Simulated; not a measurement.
Single-point calculation, with input and output: GeSb

System: GeSb (slab, 4 atoms in the cell).
Method: DFT PBE+D3(BJ), scalar-relativistic, plane waves, PAW, PAW set soft_1, no spin polarisation.

Figures and captions count atoms from 1; the log counts them from 0 in places.

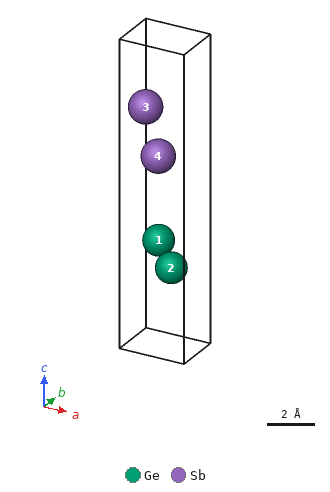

Fig. 1: The structure as given in the input (spheres-only view of the cell of the calculation, with the vacuum cut short, seen slightly off an axis; atoms are numbered from 1 in the order of the input).

## Input
```yaml
crystal:
  lattice:
    - [4.0457715083, 0.0, 0.0]
    - [-2.0228857541, 3.5037409041, 0.0]
    - [0.0, 0.0, 19.8342000682]
  atoms:
    - { symbol: Ge, position: [0.3333333333, 0.6666666667, 0.2613798893] }
    - { symbol: Ge, position: [0.6666666667, 0.3333333333, 0.2268808414] }
    - { symbol: Sb, position: [0.2222222222, 1.4444444444, 0.5664055031] }
    - { symbol: Sb, position: [0.5555555556, 1.1111111111, 0.4832189342] }
basis:
  ecutwfc: 420
kpoints:
  mp_grid: { grid: [9, 9, 1] }
hamiltonian:
  xc: pbe
  pseudopotentials: { kind: paw, paw: { folder: soft_1 } }
  dispersion: d3bj
scf:
  occupations: { method: gaussian, width: 0.1 }
output:
  forces: true
  eigenvalues: true
  write_density: true
  write_potential: true
  elf: true
  volumetric_format: npy
efield:
  axis: 3
  dipole_correction: true
  ramp_width: 0.04
```

Machine: 1 thread of Arm Neoverse V2, 24 GiB of memory available, shared host.

Command:
```bash
dft run input.yaml --threads 1 --pin off --max-ram 3072MiB --backend cpu --events-out ev --progress --plain --runs-dir out
```

## Log
```
Engine: dft, aarch64-unknown-linux-gnu
Pseudopotentials: kind: paw
Pseudopotential: Ge, paw, valence charge 14, recommended cutoff 420 eV (normal), [file]
Pseudopotential: Sb, paw, valence charge 15, recommended cutoff 420 eV (normal), [file]
Functional definition: PBE
  parameter kappa = 0.804
  parameter beta = 0.06672455060314922
  exchange = pbe_x(kappa = kappa, mu = beta*pi^2/3)
  correlation = pbe_c(beta = beta)
Crystal: 4 atoms, lattice volume = 281.156 Å³
Basis set: ecut = 420 eV, 5539 PW (Γ), exchange–correlation on 60×60×270 points (8 copies of the dense FFT grid, shifted against one another)
Bands: 35, of which v1, the nominal top of the filled ones, is band 29 counted from 1 (28 counted from 0)
Symmetry: 2 space group operations
Space group: Cm (ITA 8), of the structure as read, at distance tolerance 6.6e-5 Å
k-points: 25 of 81 (time reversal used)
Non-local potential: Ge, projectors of the file, l = 0: 2, l = 1: 2, l = 2: 3, l = 3: 1
Non-local potential: Sb, projectors of the file, l = 0: 2, l = 1: 2, l = 2: 2, l = 3: 1
PAW form: soft (Blöchl's): semilocal exchange-correlation on the pseudo side does not see the compensation charge
PAW one-centre angular grid: Ge, 590 points (default); XC on 64 Gauss nodes
PAW one-centre angular grid: Sb, 590 points (default); XC on 64 Gauss nodes
Initial wavefunctions: pseudopotential atomic-orbital guess
Functional: x = pbe(κ = 0.804, μ = 0.2195149727645171), c = pbe(β = 0.06672455060314922)
iter 1 solved again at ethr=1.38e-3 eV; its pass at ethr=3.10e-3 eV (dr2=8.03e-1 eV) is discarded
SCF iter   1: F=—  HF=-21559.098691 eV  |F-HF|=—  |Δ(HF+E_count)|=         —  Δρ=1.55e-2  dr2=8.07e-1  ethr=1.38e-3  p=-0.000 e·Å  D=-2.89e-7 V/Å  ΔV_dip=0.00 eV  dr2_dipole=2.74e-2  V_vac-E_F(+/−)=5.44/5.44 eV  ⟨swp⟩=1.0  Hψ=4970  notcnv=0
efield: sawtooth ramp at fractional position 0.8766 (placed from the atoms, in the widest stretch of the axis that holds none; the zero of the levels goes with the place), width 0.0400; the density the first Hamiltonian is built on has a dipole p = -0.000 e·Å; the dipole correction subtracts the counter field D = -2.89e-7 V/Å, which shifts the + side's vacuum level by +0.00 eV against the − side's; the planar-averaged density in the ramp window peaks in size at 8.8e-7 e/Å³
preconditioner: auto → LDOS  [insulator: Δε(μ)=0.163 eV  Ē_g=7.700 eV  σ=0.100 eV  W_gap=0.75  n_scr=54 (ndim 8)  ℏωp=9.4 eV  f_vac=0.487  D(μ)=0.43/eV (n_scr^D=2)  ε∞_Penn≈2.5  β→1.0]
SCF iter   2: F=—  HF=-21558.965831 eV  |F-HF|=—  |Δ(HF+E_count)|=   1.33e-1  Δρ=3.39e-3  dr2=8.14e-2  ethr=1.38e-3  p=0.019 e·Å  D=1.20e-2 V/Å  ΔV_dip=-0.24 eV  dr2_dipole=7.51e-3  V_vac-E_F(+/−)=4.04/4.28 eV  ⟨swp⟩=3.9  Hψ=1901  notcnv=0  defer=14
SCF iter   3: F=—  HF=-21559.022079 eV  |F-HF|=—  |Δ(HF+E_count)|=   5.62e-2  Δρ=4.32e-3  dr2=6.19e-1  ethr=1.40e-4  p=-0.055 e·Å  D=-3.53e-2 V/Å  ΔV_dip=0.70 eV  dr2_dipole=1.47e-1  V_vac-E_F(+/−)=5.22/4.52 eV  ⟨swp⟩=3.0  Hψ=1898  notcnv=0  defer=30  recentre
SCF iter   4: F=—  HF=-21558.945369 eV  |F-HF|=—  |Δ(HF+E_count)|=   7.67e-2  Δρ=1.17e-3  dr2=1.18e-2  ethr=1.40e-4  p=0.008 e·Å  D=5.28e-3 V/Å  ΔV_dip=-0.10 eV  dr2_dipole=2.35e-3  V_vac-E_F(+/−)=4.35/4.45 eV  ⟨swp⟩=3.1  Hψ=1825  notcnv=0  defer=30
SCF iter   5: F=—  HF=-21558.943887 eV  |F-HF|=—  |Δ(HF+E_count)|=   1.48e-3  Δρ=2.58e-4  dr2=3.95e-4  ethr=2.04e-5  p=0.000 e·Å  D=4.31e-5 V/Å  ΔV_dip=-0.00 eV  dr2_dipole=1.35e-5  V_vac-E_F(+/−)=4.48/4.48 eV  ⟨swp⟩=1.5  Hψ=1086  notcnv=0  defer=30
SCF iter   6: F=—  HF=-21558.943829 eV  |F-HF|=—  |Δ(HF+E_count)|=   5.79e-5  Δρ=6.05e-5  dr2=9.74e-6  ethr=6.82e-7  p=-0.001 e·Å  D=-9.61e-4 V/Å  ΔV_dip=0.02 eV  dr2_dipole=3.56e-6  V_vac-E_F(+/−)=4.50/4.49 eV  ⟨swp⟩=2.1  Hψ=1511  notcnv=0  defer=30
SCF iter   7: F=—  HF=-21558.943853 eV  |F-HF|=—  |Δ(HF+E_count)|=   2.39e-5  Δρ=1.63e-5  dr2=2.70e-6  ethr=1.68e-8  p=-0.001 e·Å  D=-7.30e-4 V/Å  ΔV_dip=0.01 eV  dr2_dipole=9.86e-7  V_vac-E_F(+/−)=4.50/4.49 eV  ⟨swp⟩=2.0  Hψ=1512  notcnv=0  defer=30
SCF iter   8: F=-21558.943853 eV  HF=-21558.943853 eV  |F-HF|=7.58e-8  |Δ(HF+E_count)|=   3.08e-7  Δρ=3.48e-6  dr2=9.27e-8  ethr=1.72e-10  p=-0.001 e·Å  D=-6.19e-4 V/Å  ΔV_dip=0.01 eV  dr2_dipole=3.53e-8  V_vac-E_F(+/−)=4.50/4.49 eV  ⟨swp⟩=15.8  Hψ=7084  notcnv=0
SCF 1 converged in 8 iterations: F = -21558.943853 eV  dr2 = 9.27e-8
  greatest PAW one-centre occupation: 0.998 electrons in one spin orbital (limit 2), on the Ge atom at site 0 (counted from 0), in its partial waves of l = 2
WARN: The output density's exchange-correlation potential varies sharply where the density is thin. Do not read a vacuum level from v_tot or v_xc, or from such a field of the output density. On a cell that repeats whose density bears no net charge and no dipole along the vacuum's axis use v_es (v_loc + v_h of the components); under efield.dipole_correction with no amplitude use v_es + v_field, which holds any external_charges[].barrier, or the levels of the report's work_function block, which leave it out; under a non-zero efield.amplitude the vacuum is tilted and has no level; on a cell that repeats and bears such a dipole with no correction it is tilted too, and efield.dipole_correction with no amplitude gives each side of its ramp a level where efield: is served; in a cell that repeats whose density bears a net charge (total_charge, or a fill off its count) it is curved and has none; of a slab under crystal.periodic whose density bears no net charge use v_es, which has a level on each side, short of where the two are joined; of another it falls or rises all the way out and has none; of a slab beside external_charges read slab_vacuum_level instead, which it has where they leave it neutral. The grid or the basis barely resolves most such structure, and the values can differ between equally converged runs; as a rule a tighter scf.convergence.dr2_threshold does not remove it. Where the density itself ripples (under the LDA too) a higher basis.ecutwfc lessens it. The files hold the spikes' plane waves up to the density's cutoff. Files: v_tot_of_output_density and the like, and their columns of v_z.tsv (output.write_potential); v_xc_of_output_density and the like, and their columns of v_comp_z.tsv (output.write_potential_components). Measured: with its Gaussian average of σ = 0.25 Å subtracted twice, the exchange-correlation potential is over 0.1 eV at 1467 of the grid points where the equally averaged density (valence and model cores) is under 1e-3 e/Å³, and 1.03 eV at the most among them, at an averaged density of 1.6e-7 e/Å³. The input density's (outcome.potential() and, of a run that writes arrays, v_tot and v_xc) is over 0.1 eV, so measured, at 2 points of its own thin density, 0.134 eV at the most. See output.write_potential in the manual, Limitations
SCF converged after 8 iterations
Free energy (F): -21558.943853 eV
Harris-Foulkes:  -21558.943853 eV  (|F-HF|=7.58e-8)
Internal energy: -21558.940982 eV  (E = F + TS)
E sigma→0 (E₀):  -21558.942417 eV
Entropy (-TS):   -0.002871 eV (-0.718 meV/atom)
Fermi energy:    0.648331 eV
Dipole field:    D = -0.000406 V/Å  (p = -0.000630 e·Å, saw-weighted, corrected)
Work function:   Φ+ = 4.4952 eV   Φ− = 4.4871 eV
Levels:          The Fermi level and band energies are counted from a zero that moves with the ramp; work functions are not
--- Per-component energies (eV) ---
  E_band       = -1111.530549
  E_kinetic    = 507.349183
  E_local      = -27162.761251  (includes V_loc(G=0)·N_el)
  E_nonlocal   = 1211.418655
  E_hartree    = 12965.189984
  E_xc         = -338.686015
  E_vxc        = -308.160141  (∫ρ·V_xc dr)
  E_paw        = -13109.755336  (= ΣΔE_a)
  E_vpaw       = -1289.728014  (= ΣTr[D̂ρ^β])
  E_aug_tail   = 0.000301  (compensation charges beyond the density's cutoff)
  E_efield     = 0.000000  (sawtooth field / dipole correction)
  E_vefield    = -0.003420  (∫n·V_field dr)
  E_ewald      = 4369.229004
  E_disp       = -0.925506  (pairwise vdW)
  E_smearing   = -0.002871  (= −TS)
  E_closure    = 0.000000  (closes the sum)
  Σ components = -21558.943853   (vs F -21558.943853, Δ=0.00e0)
--- Forces (eV/Å), atoms counted from 1 ---
  atom   1  Ge    -0.00000000    -0.00460610     0.06730822
  atom   2  Ge     0.00000000     0.00786828     0.04773096
  atom   3  Sb    -0.00000000    -0.00250742     0.06525396
  atom   4  Sb    -0.00000000    -0.00075509    -0.18035809
  max |Σ_I F_I| component: 6.50e-5 eV/Å
--- Band table (eV; the first three rows and the last of 25) ---
  k-point 0: bands = ["-28.2244", "-28.2240", "-28.1448", "-28.1445", "-28.1031", "-28.0298", "-28.0294", "-27.9924", "-27.9441", "-27.9438", "-23.8483", "-23.8478", "-23.8011", "-23.8006", "-23.7994", "-23.7317", "-23.6214", "-23.6208", "-23.5862", "-23.5857", "-11.1118", "-10.5778", "-6.0517", "-2.8850", "-0.3886", "0.1929", "0.1930", "0.4900", "0.4904", "1.1490", "2.1615", "3.2525", "3.2859", "3.2946", "4.5161"]
  k-point 1: bands = ["-28.2234", "-28.2173", "-28.1441", "-28.1402", "-28.1009", "-28.0323", "-28.0301", "-27.9941", "-27.9518", "-27.9445", "-23.8542", "-23.8529", "-23.8126", "-23.7940", "-23.7839", "-23.7242", "-23.6344", "-23.6338", "-23.5777", "-23.5736", "-10.9735", "-10.4439", "-6.0316", "-3.0161", "-1.0314", "-0.6521", "-0.2775", "-0.0710", "0.1854", "2.3124", "2.5481", "3.1327", "3.5632", "3.5904", "4.4341"]
  k-point 2: bands = ["-28.2208", "-28.1981", "-28.1424", "-28.1283", "-28.0938", "-28.0408", "-28.0321", "-27.9990", "-27.9737", "-27.9455", "-23.8637", "-23.8606", "-23.8246", "-23.7818", "-23.7692", "-23.7046", "-23.6556", "-23.6535", "-23.5690", "-23.5546", "-10.5671", "-10.0479", "-6.0846", "-3.9296", "-2.0926", "-1.5029", "-0.5922", "-0.3847", "-0.2118", "1.8522", "2.5302", "3.1616", "3.9347", "4.0309", "5.1046"]
  k-point 24: bands = ["-28.2166", "-28.1549", "-28.1316", "-28.1124", "-28.0718", "-28.0682", "-28.0321", "-28.0260", "-28.0053", "-27.9487", "-23.8796", "-23.8617", "-23.8430", "-23.7731", "-23.7302", "-23.6949", "-23.6764", "-23.6629", "-23.5925", "-23.5164", "-9.5556", "-9.0446", "-6.7952", "-5.8190", "-2.4401", "-2.3874", "-2.2068", "-0.7821", "-0.4364", "2.0070", "2.6241", "2.8805", "4.3564", "4.7822", "5.2867"]
```

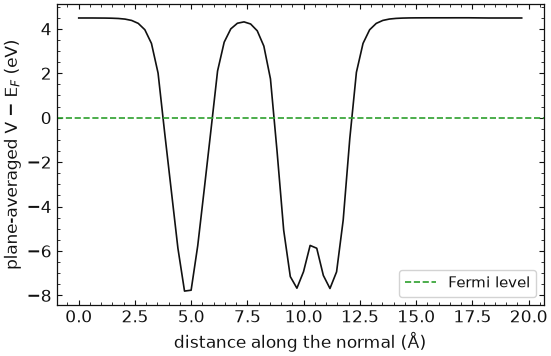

Fig. 2: Plane average of the electrostatic potential energy of an electron across the cell, from the Fermi level. The vacuum level lies 4.50 eV above the Fermi level.

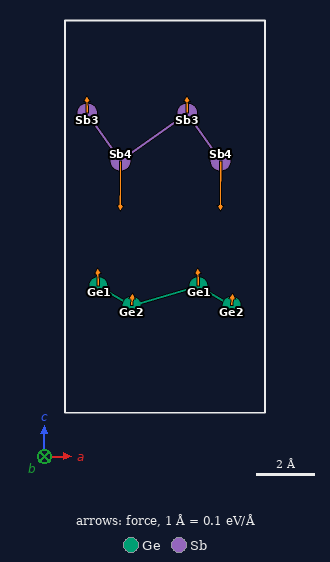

Fig. 3: Forces on the atoms as orange arrows (ball-and-stick view of the 2 × 1 repeat of the cell, with the vacuum cut short, along the b axis; atoms are numbered from 1 in the order of the input). The largest act on Sb4 (0.18 eV/Å); Ge1 (0.07 eV/Å); Sb3 (0.07 eV/Å). The geometry is not a stationary point of this energy.

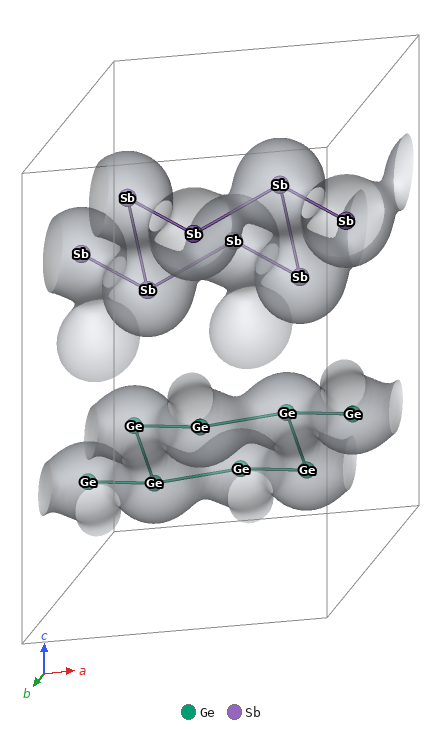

Fig. 4: Isosurface of the valence electron density at 0.3 e/Å³ (grey), seen at an oblique angle. Sticks mark near contacts. At this value the density is joined into sheets; it holds about 85 % of the electrons treated as valence (semicore included). On the grid the lowest density along these lines, outside the cores, is 0.51 e/Å³ (Ge–Ge, 2.43 Å) and 0.38 e/Å³ (Sb–Sb, 2.86 Å). In a PAW calculation such maps are meaningful between the atoms, not at the nuclei.

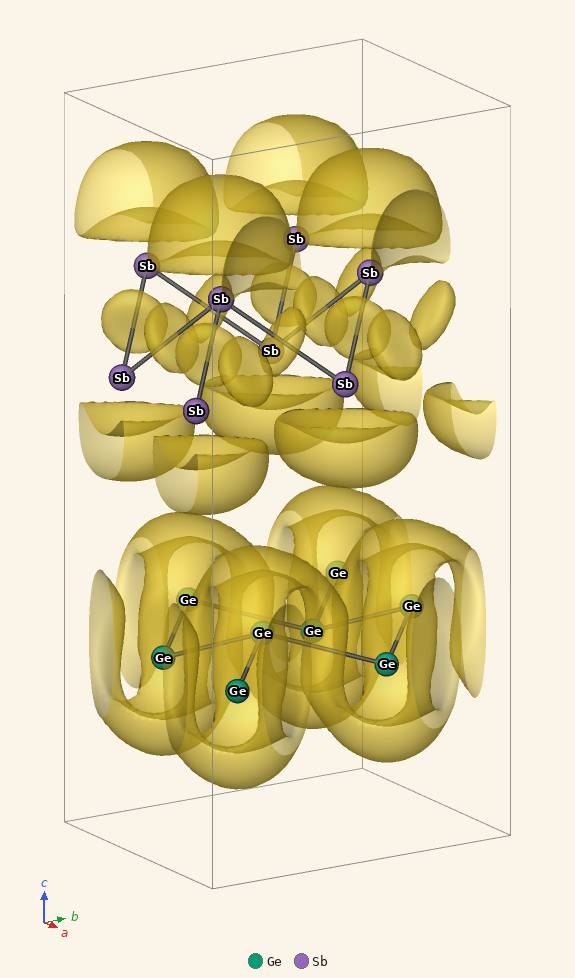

Fig. 5: Isosurface of the ELF at 0.6 (yellow), seen slightly off an axis. Core shells and regions of very low density are left out. Sticks mark near contacts. Counts are for one cell; the picture repeats the cell along the surface. Along the contacts the grid gives the following. Sb–Sb (2.86 Å): the ELF peaks at about 0.70 between the atoms.

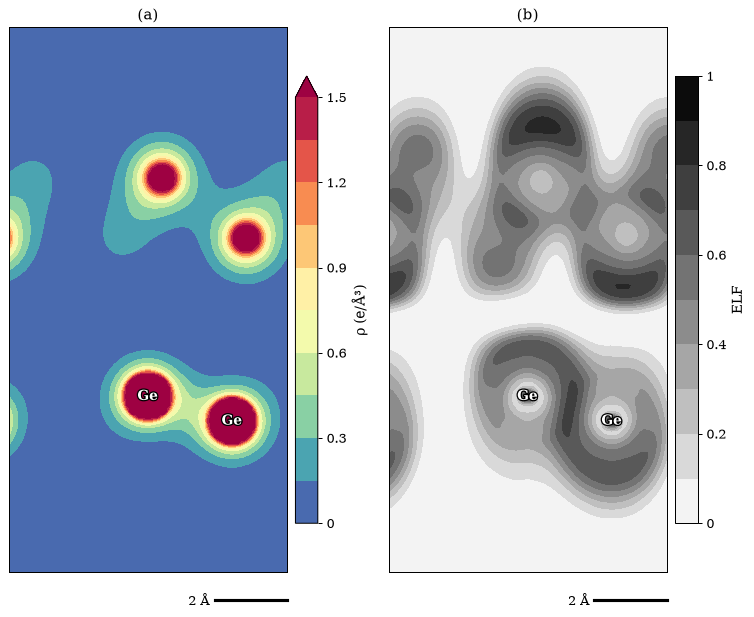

Fig. 6: (a) valence charge density (pseudo); (b) electron localisation function on the (110) plane of the calculation cell, a cut from vacuum to vacuum. Atoms in the plane: Ge. Ge–Ge (2.43 Å): ρ at the midpoint is about 0.51 e/Å³; the ELF peaks at about 0.75 between the atoms (a covalent bond). The density dies away to nearly zero in the vacuum. The strong features right at Ge lie inside the PAW spheres (semicore, d or f shells) and say nothing about bonding.

## Results in brief

| quantity | value |
| --- | --- |
| outcome | converged |
| electrons treated | 58 |
| free energy | −21558.9439 eV |
| work function, top face | 4.50 eV |
| work function, bottom face | 4.49 eV |
| Fermi energy | 0.648 eV |
| gap on the k-point mesh | 0.02 eV |
| work function (upper face) | 4.50 eV |
| largest force (length of the vector) | 0.180 eV/Å |
| wall time | 25 s |
| peak memory | 0.51 GiB |

## Notes

Warnings of the run: the exchange-correlation potential is rough where the density is thin.
